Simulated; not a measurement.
# Resistance of the hcp Ru(0001) / hcp Os(0001) interface, part 3 of 3

Aim: the specific resistance of the hcp Ru(0001) / hcp Os(0001) interface.

unnamed code; plane-wave DFT, PBE, PAW files; ballistic transport by layer matching (Landauer), zero bias; PAW set soft_1 (the session's first sound run).

So far, twice the interface resistance (2AR, or 2AR* for magnets) (fΩ m²): step 3 (resistance: PBE) 0.169; step 5 (least span asked of the mesh across the current 40 Å, PBE) 0.182; step 7 (LDA) 0.160; step 9 (r2SCAN) 0.171; step 11 (in plane spacing 2.7058 Å, lattice of Ru, PBE) 0.173.

### 12. Transmission: PBE on the upper metal's lattice, in plane spacing 2.7341 Å, lattice of Os

And the upper metal's lattice, which puts it on the lower one. To save time only the energies from -0.06 to 0.06 eV are solved. The mesh is 52×52 and the cutoff, the files' own for this level, 420 eV.

This step: plane-wave DFT, PBE, PAW files; ballistic transport by layer matching (Landauer), zero bias; PAW set soft_1.

The cell differs from the one that the last finished run ended in (a 2.706 → 2.734 Å, b 2.706 → 2.734 Å, c 52.155 → 51.081 Å).

The input, input.yaml:

```yaml
crystal:
  lattice:
    - [2.7341, 0.0, 0.0]
    - [-1.36705, 2.3678000565, 0.0]
    - [0.0, 0.0, 51.0805017405]
  atoms:
    - { symbol: Ru, position: [0.0, 0.0, 0.0195769416] }
    - { symbol: Ru, position: [0.3333333333, 0.6666666667, 0.0606270176] }
    - { symbol: Ru, position: [0.0, 0.0, 0.1016770936] }
    - { symbol: Ru, position: [0.3333333333, 0.6666666667, 0.1427271696] }
    - { symbol: Ru, position: [0.0, 0.0, 0.1837772456] }
    - { symbol: Ru, position: [0.3333333333, 0.6666666667, 0.2248273216] }
    - { symbol: Ru, position: [0.0, 0.0, 0.2658773976] }
    - { symbol: Ru, position: [0.3333333333, 0.6666666667, 0.3069274736] }
    - { symbol: Ru, position: [0.0, 0.0, 0.3479775496] }
    - { symbol: Ru, position: [0.3333333333, 0.6666666667, 0.3890276256] }
    - { symbol: Ru, position: [0.0, 0.0, 0.4300777016] }
    - { symbol: Ru, position: [0.3333333333, 0.6666666667, 0.4711277776] }
    - { symbol: Os, position: [0.0, 0.0, 0.5127944442] }
    - { symbol: Os, position: [0.3333333333, 0.6666666667, 0.5550777016] }
    - { symbol: Os, position: [0.0, 0.0, 0.5973609589] }
    - { symbol: Os, position: [0.3333333333, 0.6666666667, 0.6396442162] }
    - { symbol: Os, position: [0.0, 0.0, 0.6819274736] }
    - { symbol: Os, position: [0.3333333333, 0.6666666667, 0.7242107309] }
    - { symbol: Os, position: [0.0, 0.0, 0.7664939883] }
    - { symbol: Os, position: [0.3333333333, 0.6666666667, 0.8087772456] }
    - { symbol: Os, position: [0.0, 0.0, 0.8510605029] }
    - { symbol: Os, position: [0.3333333333, 0.6666666667, 0.8933437603] }
    - { symbol: Os, position: [0.0, 0.0, 0.9356270176] }
    - { symbol: Os, position: [0.3333333333, 0.6666666667, 0.9779102749] }
kpoints:
  mp_grid: { grid: [16, 16, 1] }
hamiltonian:
  xc: pbe
  pseudopotentials: { kind: paw, paw: { folder: soft_1 } }
scf:
  occupations: { method: fermi_dirac, width: 0.1 }
output:
  transmission:
    leads: [[5, 7], [17, 19]]
    kmesh: [52, 52]
    e_range: [-0.06, 0.06]
    de: 0.04
  write_potential: true
  write_density: true
  volumetric_format: npy
```

Command:

```sh
> dft run input.yaml --threads 4 --pin off --max-ram 15360MiB --backend cpu --events-out ev --progress --plain --runs-dir out
```

Numbers of over 12 decimals in the logs are rounded to 6 here.

What it wrote:

```text
[...]
Crystal: 24 atoms, lattice volume = 330.685 Å³
Basis set: ecut = 420 eV, 6501 PW (Γ)
Bands: 231, of which v1, the nominal top of the filled ones, is band 192 counted from 1 (191 counted from 0)
Symmetry: 12 space group operations
[...]
k-points: 30 of 256
[...]
SCF iter   1: F=—  HF=-207185.824199 eV  |F-HF|=—  |Δ(HF+E_count)|=         —  Δρ=1.03e-1  dr2=1.27e2  ethr=3.10e-3  ⟨swp⟩=5.1  Hψ=22136  notcnv=0  defer=27
[...]
SCF iter  11: F=-207175.913514 eV  HF=-207175.913515 eV  |F-HF|=8.88e-9  |Δ(HF+E_count)|=   2.85e-9  Δρ=4.66e-7  dr2=9.01e-9  ethr=2.60e-11  ⟨swp⟩=4.1  Hψ=8577  notcnv=0
SCF 1 converged in 11 iterations: F = -207175.913514 eV  dr2 = 9.01e-9
[...]
transmission: 1416 of 14112 steps passed
transmission: 2824 of 14112 steps passed
[...]
transmission: 14112 of 14112 steps passed
SCF converged after 11 iterations
Free energy (F): -207175.913514 eV
[...]
Internal energy: -207175.389591 eV  (E = F + TS)
E sigma→0 (E₀):  -207175.651553 eV
Entropy (-TS):   -0.523924 eV (-21.830 meV/atom)
Fermi energy:    24.718907 eV
[...]
--- Band table (eV; the first three rows and the last of 30) ---
  k-point 0: bands = [... 188 lower, 23.2346, 23.2459, 23.2459, 23.5620, 23.5768, 23.5768, 23.5857, 23.5864, ... 35 higher]
  k-point 1: bands = [... 188 lower, 23.1508, 23.1568, 23.1601, 23.3637, 23.3701, 23.5183, 23.5236, 23.5622, ... 35 higher]
  k-point 2: bands = [... 188 lower, 23.0403, 23.1146, 23.1299, 23.2046, 23.2066, 23.3695, 23.3832, 23.4264, ... 35 higher]
  k-point 29: bands = [... 188 lower, 25.6297, 25.6548, 25.7104, 25.7466, 25.7687, 25.7744, 25.8262, 25.8960, ... 35 higher]
--- Transmission ---
  basis      : 55 plane waves across, 56 finite elements along
  points     : 252, standing for a mesh of 52 x 52
[...]
channels       : 1.475592e0 a spin
[...]
slowest decay  : 0.0381 /Å at (0.3077, 0.0192)
[...]
channels       : 1.184911e0 a spin
[...]
slowest decay  : 0.0268 /Å at (0.2308, 0.2308)
  junction   : crystal 0 to crystal 1, 13.23 to 34.45 Å
    transmission   : 1.151525e0 a spin
[...]
```

Elapsed: 1.7 min, on 4 threads of Arm Neoverse V1, shared host; peak memory 2.6 GiB; 6.4 min of CPU time.

Numbers from this step:

| Item | Value |
| --- | --- |
| free energy | -207175.9135 eV |
| energy at zero smearing | -207175.6516 eV |
| cell area | 6.474 Å² |
| step of the lead's potential | 1 meV |
| step of the upper lead's potential | 0.3 meV |

Per spin. The transmission, zone mean by energy, zero at the Fermi level:

```
energy (eV)  transmission, zone mean
    -0.0600                     1.16
    -0.0200                     1.15
     0.0200                     1.16
     0.0600                     1.16
```

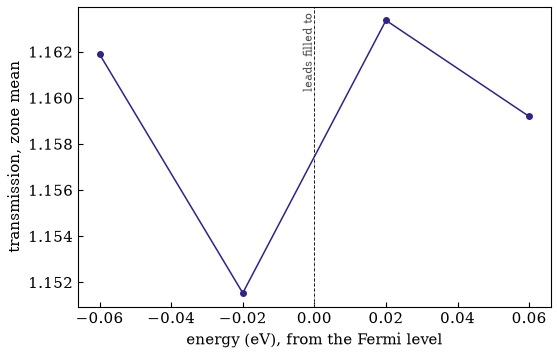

Transmission, zone mean against energy.

Over the solved energies the transmission per spin lies between 1.15 and 1.16, out of 1.43 channels of the lead on average (up to 1.48).

### 13. Resistance: PBE on the upper metal's lattice

This step: plane-wave DFT, PBE, PAW files; ballistic transport by layer matching (Landauer), zero bias; specific resistance of one interface, 1/T less the mean of the leads' 1/N; PAW set soft_1.

Numbers from this step:

```yaml
area_resistance: 0.08262 fΩ m²
t_over_the_leads_mean_channel_count: 0.8792
twice_the_interface_resistance_2ar_or_2ar_star_for_magnets: 0.1652 fΩ m²
```

Twice the interface resistance is 0.165 fΩ m² here, against 0.169 in the first run; 87.9 % of the two leads' mean channel count pass, 87.7 % before.

### 14. Transmission: PBE with spin-orbit coupling, k-mesh 13×13×1, least span asked of the mesh across the current 70 Å

Heavy elements are present, so the run is repeated with two-component spinors; it costs several times more and takes a coarser mesh. To save time only the energies from -0.04 to 0.04 eV are solved. The mesh is 30×30 and the cutoff, the files' own for this level, 420 eV.

This step: plane-wave DFT, PBE, fully relativistic PAW files, spin-orbit coupling; ballistic transport by layer matching (Landauer), zero bias; PAW set soft_1.

The input, input.yaml:

```yaml
crystal:
  lattice:
    - [2.71995, 0.0, 0.0]
    - [-1.359975, 2.355545797, 0.0]
    - [0.0, 0.0, 51.6133565231]
  atoms:
    - { symbol: Ru, position: [0.0, 0.0, 0.0193748298] }
    - { symbol: Ru, position: [0.3333333333, 0.6666666667, 0.0604249058] }
    - { symbol: Ru, position: [0.0, 0.0, 0.1014749818] }
    - { symbol: Ru, position: [0.3333333333, 0.6666666667, 0.1425250578] }
    - { symbol: Ru, position: [0.0, 0.0, 0.1835751338] }
    - { symbol: Ru, position: [0.3333333333, 0.6666666667, 0.2246252098] }
    - { symbol: Ru, position: [0.0, 0.0, 0.2656752858] }
    - { symbol: Ru, position: [0.3333333333, 0.6666666667, 0.3067253618] }
    - { symbol: Ru, position: [0.0, 0.0, 0.3477754378] }
    - { symbol: Ru, position: [0.3333333333, 0.6666666667, 0.3888255138] }
    - { symbol: Ru, position: [0.0, 0.0, 0.4298755898] }
    - { symbol: Ru, position: [0.3333333333, 0.6666666667, 0.4709256658] }
    - { symbol: Os, position: [0.0, 0.0, 0.5125923325] }
    - { symbol: Os, position: [0.3333333333, 0.6666666667, 0.5548755898] }
    - { symbol: Os, position: [0.0, 0.0, 0.5971588471] }
    - { symbol: Os, position: [0.3333333333, 0.6666666667, 0.6394421045] }
    - { symbol: Os, position: [0.0, 0.0, 0.6817253618] }
    - { symbol: Os, position: [0.3333333333, 0.6666666667, 0.7240086191] }
    - { symbol: Os, position: [0.0, 0.0, 0.7662918765] }
    - { symbol: Os, position: [0.3333333333, 0.6666666667, 0.8085751338] }
    - { symbol: Os, position: [0.0, 0.0, 0.8508583912] }
    - { symbol: Os, position: [0.3333333333, 0.6666666667, 0.8931416485] }
    - { symbol: Os, position: [0.0, 0.0, 0.9354249058] }
    - { symbol: Os, position: [0.3333333333, 0.6666666667, 0.9777081632] }
kpoints:
  mp_grid: { grid: [13, 13, 1] }
hamiltonian:
  xc: pbe
  pseudopotentials: { kind: paw_fr, paw: { folder: soft_1 } }
scf:
  occupations: { method: fermi_dirac, width: 0.1 }
output:
  transmission:
    leads: [[5, 7], [17, 19]]
    kmesh: [30, 30]
    e_range: [-0.04, 0.04]
    de: 0.04
magnetization:
  noncollinear: true
  spin_orbit: true
```

What it wrote:

```text
[...]
non-collinear run that drives no moment, with spin-orbit: no starting moment large enough to seed its density (crystal.atoms[].spin), no starting occupations that ask for one, no magnetisation constraint and no magnetic field, so the semilocal B_xc is pinned to zero
Crystal: 24 atoms, lattice volume = 330.685 Å³
Basis set: ecut = 420 eV, 6503 PW (Γ)
Bands: 462, of which v1, the nominal top of the filled ones, is band 384 counted from 1 (383 counted from 0)
Symmetry: 12 space group operations + 12 with time reversal
[...]
k-points: 21 of 169
Projection manifold: j_resolved (fully-relativistic pseudo-atomic orbitals)
[...]
SCF iter   1: F=—  HF=-207556.976541 eV  |F-HF|=—  |Δ(HF+E_count)|=         —  Δρ=1.03e-1  dr2=9.11e1  dr2_m=0.00e0 (ungated)  ethr=3.10e-3  |M|=0.00e0 ∫|m|=0.00e0 μB  |m|>n=0.0e0 m-floor=0.0e0 τ_xc=0.0e0  β_m=0.30  ⟨swp⟩=5.2  Hψ=22101  notcnv=0  defer=60
[...]
spin=Noncollinear: Kerker preconditioning applied to the charge; magnetization (m_x, m_y, m_z) channels mix plain (no charge-response kernel on spin).
SCF iter   2: F=—  HF=-207550.781510 eV  |F-HF|=—  |Δ(HF+E_count)|=    6.20e0  Δρ=6.36e-2  dr2=2.35e1  dr2_m=0.00e0 (ungated)  ethr=3.10e-3  |M|=0.00e0 ∫|m|=0.00e0 μB  |m|>n=0.0e0 m-floor=0.0e0 τ_xc=0.0e0  β_m=0.49  ⟨swp⟩=2.0  Hψ=7866  notcnv=0  defer=174
[...]
SCF iter  15: F=-207546.737350 eV  HF=-207546.737351 eV  |F-HF|=8.14e-8  |Δ(HF+E_count)|=   1.41e-8  Δρ=2.55e-6  dr2=8.79e-8  dr2_m=0.00e0 (ungated)  ethr=2.60e-11  |M|=0.00e0 ∫|m|=0.00e0 μB  |m|>n=0.0e0 m-floor=0.0e0 τ_xc=0.0e0  ⟨swp⟩=4.4  Hψ=12291  notcnv=0
the search or the solves at the SCF's close seem to have found levels that the self-consistency loop had missed (the run counts 2). By its estimate they hold 1.42e-8 electrons. The energies and the density leave them out; if the run goes on with those levels, later outputs use occupations computed again with them
SCF 1 converged in 15 iterations: F = -207546.737350 eV  dr2 = 8.79e-8
[...]
transmission: 512 of 5096 steps passed
transmission: 1040 of 5096 steps passed
[...]
transmission: 5096 of 5096 steps passed
SCF converged after 15 iterations
Magnetization: |M| = 0.0000 μB,  M = (+0.0000, +0.0000, +0.0000) μB
Absolute magnetization: 0.0000 μB (∫|m|)
  site 0: m = (+0.0000, +0.0000, +0.0000) μB, |m| = 0.0000 μB  (R = 1.09 Å)
  site 1: m = (+0.0000, +0.0000, +0.0000) μB, |m| = 0.0000 μB  (R = 1.09 Å)
  site 2: m = (+0.0000, +0.0000, +0.0000) μB, |m| = 0.0000 μB  (R = 1.09 Å)
  site 3: m = (+0.0000, +0.0000, +0.0000) μB, |m| = 0.0000 μB  (R = 1.09 Å)
  site 4: m = (+0.0000, +0.0000, +0.0000) μB, |m| = 0.0000 μB  (R = 1.09 Å)
  site 5: m = (+0.0000, +0.0000, +0.0000) μB, |m| = 0.0000 μB  (R = 1.09 Å)
  site 6: m = (+0.0000, +0.0000, +0.0000) μB, |m| = 0.0000 μB  (R = 1.09 Å)
  site 7: m = (+0.0000, +0.0000, +0.0000) μB, |m| = 0.0000 μB  (R = 1.09 Å)
  site 8: m = (+0.0000, +0.0000, +0.0000) μB, |m| = 0.0000 μB  (R = 1.09 Å)
  site 9: m = (+0.0000, +0.0000, +0.0000) μB, |m| = 0.0000 μB  (R = 1.09 Å)
  site 10: m = (+0.0000, +0.0000, +0.0000) μB, |m| = 0.0000 μB  (R = 1.09 Å)
  site 11: m = (+0.0000, +0.0000, +0.0000) μB, |m| = 0.0000 μB  (R = 1.09 Å)
  site 12: m = (+0.0000, +0.0000, +0.0000) μB, |m| = 0.0000 μB  (R = 1.10 Å)
  site 13: m = (+0.0000, +0.0000, +0.0000) μB, |m| = 0.0000 μB  (R = 1.11 Å)
  site 14: m = (+0.0000, +0.0000, +0.0000) μB, |m| = 0.0000 μB  (R = 1.11 Å)
  site 15: m = (+0.0000, +0.0000, +0.0000) μB, |m| = 0.0000 μB  (R = 1.11 Å)
  site 16: m = (+0.0000, +0.0000, +0.0000) μB, |m| = 0.0000 μB  (R = 1.11 Å)
  site 17: m = (+0.0000, +0.0000, +0.0000) μB, |m| = 0.0000 μB  (R = 1.11 Å)
  site 18: m = (+0.0000, +0.0000, +0.0000) μB, |m| = 0.0000 μB  (R = 1.11 Å)
  site 19: m = (+0.0000, +0.0000, +0.0000) μB, |m| = 0.0000 μB  (R = 1.11 Å)
  site 20: m = (+0.0000, +0.0000, +0.0000) μB, |m| = 0.0000 μB  (R = 1.11 Å)
  site 21: m = (+0.0000, +0.0000, +0.0000) μB, |m| = 0.0000 μB  (R = 1.11 Å)
  site 22: m = (+0.0000, +0.0000, +0.0000) μB, |m| = 0.0000 μB  (R = 1.11 Å)
  site 23: m = (+0.0000, +0.0000, +0.0000) μB, |m| = 0.0000 μB  (R = 1.10 Å)
Free energy (F): -207546.737350 eV
[...]
Internal energy: -207546.167266 eV  (E = F + TS)
E sigma→0 (E₀):  -207546.452308 eV
Entropy (-TS):   -0.570084 eV (-23.754 meV/atom)
Fermi energy:    24.769445 eV
[...]
--- Band table (eV; the first three rows and the last of 21) ---
  k-point 0: bands = [... 380 lower, 23.4074, 23.4074, 23.5224, 23.5224, 23.6581, 23.6581, 23.6616, 23.6616, ... 74 higher]
  k-point 1: bands = [... 380 lower, 23.2646, 23.2646, 23.3706, 23.3706, 23.3982, 23.3982, 23.5725, 23.5725, ... 74 higher]
  k-point 2: bands = [... 380 lower, 23.2945, 23.2945, 23.2965, 23.2965, 23.3673, 23.3673, 23.4427, 23.4427, ... 74 higher]
  k-point 20: bands = [... 380 lower, 25.6543, 25.6543, 25.6977, 25.6977, 25.7197, 25.7197, 25.7439, 25.7439, ... 74 higher]
--- Transmission ---
  basis      : 55 plane waves across, 56 finite elements along
  points     : 91, standing for a mesh of 30 x 30
[...]
channels       : 2.671111e0 of both spins
[...]
slowest decay  : 0.0650 /Å at (0.3000, 0.0333)
[...]
channels       : 2.322222e0 of both spins
[...]
slowest decay  : 0.0430 /Å at (0.2333, 0.1000)
  junction   : crystal 0 to crystal 1, 13.35 to 34.79 Å
    transmission   : 2.181199e0 of both spins
[...]
```

It took 12 min on 4 threads; peak memory 9 GiB.

Numbers from this step:

```
free energy                        : -207546.7374 eV
energy at zero smearing            : -207546.4523 eV
Fermi energy                       : 24.77 eV
cell area                          : 6.407 Å²
step of the lead's potential       : 1.8 meV
step of the upper lead's potential : 2 meV
```

Both spins together. The transmission, zone mean by energy, zero at the Fermi level:

| energy (eV) | transmission, zone mean |
| --- | --- |
| -0.0400 | 2.17 |
| 0.0000 | 2.18 |
| 0.0400 | 2.16 |

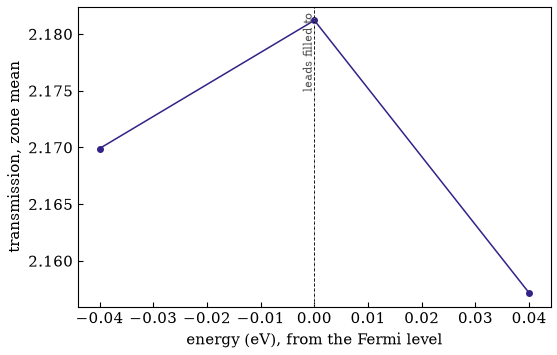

Transmission, zone mean against energy.

Over the solved energies the transmission, both spins together, lies between 2.16 and 2.18, out of 2.74 channels of the lead on average (up to 2.79).

### 15. Resistance: PBE with spin-orbit coupling

This step: plane-wave DFT, PBE, fully relativistic PAW files, spin-orbit coupling; ballistic transport by layer matching (Landauer), zero bias; specific resistance of one interface, 1/T less the mean of the leads' 1/N; PAW set soft_1.

This step gave:

- area resistance: 0.09512 fΩ m²
- T over the leads' mean channel count: 0.8674
- twice the interface resistance (2AR, or 2AR* for magnets): 0.1902 fΩ m²

Twice the interface resistance is 0.190 fΩ m² here, against 0.169 in the first run; 86.7 % of the two leads' mean channel count pass, 87.7 % before.

### 16. Outcome

- 2AR, PBE: 0.169 fΩ m²
- 2AR, LDA: 0.160 fΩ m²
- 2AR, r2SCAN: 0.171 fΩ m²
- 2AR, PBE on the lower metal's lattice: 0.173 fΩ m²
- 2AR, PBE on the upper metal's lattice: 0.165 fΩ m²
- 2AR, PBE with spin-orbit coupling: 0.190 fΩ m²

One interface gives 2AR = 0.169 fΩ m² (PBE). The functionals span 0.160 to 0.171 fΩ m². A mesh a third as fine gives 0.182 against 0.169 fΩ m². With a misfit of 1 %, the choice of the common lattice gives 0.173 on the lower metal's and 0.165 fΩ m² on the upper one's. Spin-orbit coupling changes it from 0.17 to 0.19 fΩ m², on a coarser mesh. The formula assumes diffuse scattering between interfaces; layers sit on ideal sites at each metal's own atomic volume.

[Logs are printed without paths, hosts, clocks, repeated set-up lines and the standing remarks that a program may print on its own settings, such as how far it seeks lower states.]

[Hosts, paths, dates, database ids (printed as entryN), source tags and the programs' standing remarks are cut or masked in the printed files.]
